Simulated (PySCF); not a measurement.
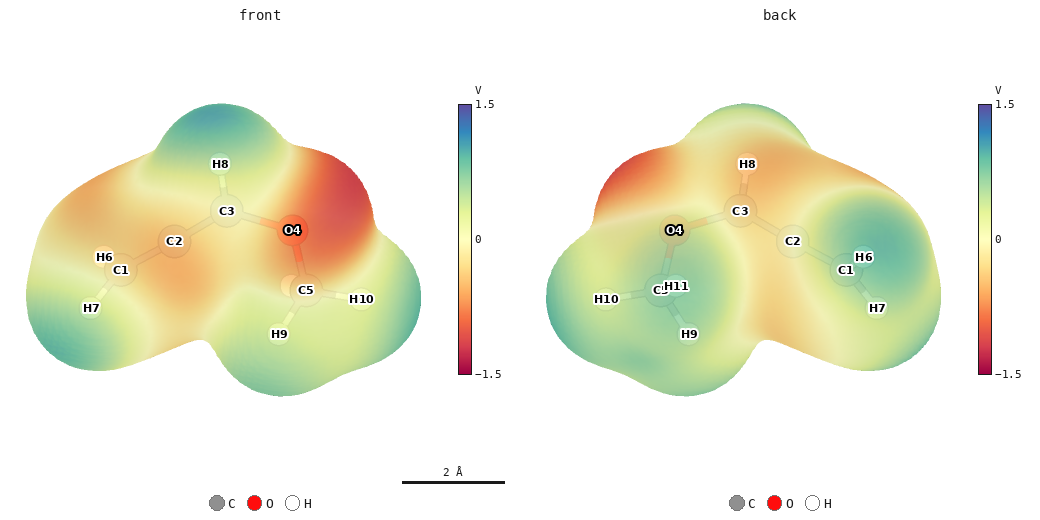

Figure 1: C₄H₆O (SMILES C=C=COC). The electrostatic potential painted on the density surface at 0.002 e/bohr³, seen from the front and from behind; the colour scale runs from red (negative) to blue (positive).

Geometry: PBE0-D3(BJ)/def2-SVP.

These are results of B3LYP/pcSseg-2, SCF density, gas phase, non-relativistic (PySCF), not measurements.

```xyz
11

C     1.8917    0.2427   -0.6791
C     0.9241   -0.4656   -0.1524
C    -0.0126   -1.2182    0.3885
O    -1.3301   -0.9437    0.4843
C    -1.7410    0.2867   -0.0475
H     2.1727    0.1400   -1.7351
H     2.4642    0.9690   -0.0881
H     0.2318   -2.1898    0.8297
H    -1.2361    1.1300    0.4567
H    -2.8244    0.3613    0.1094
H    -1.5187    0.3510   -1.1276
```

> Which sites attract a positive test charge, and which a negative one?

A positive charge is drawn to the negative regions and a negative charge to the positive ones. The most negative region (about −1.1 V) lies over O4, the most positive (about +1.0 V) over H8. O4 is a likely acceptor of a hydrogen bond.

> How polar is the molecule by this calculation?

Its dipole moment is 1.05 D.

Cost: the B3LYP/pcSseg-2 NMR shielding run behind this (11 atoms in its input) took 28 s (wall time) on one thread of Arm Neoverse V2, with a peak memory of 1 GiB. The host was shared with other jobs, which can slow a run.
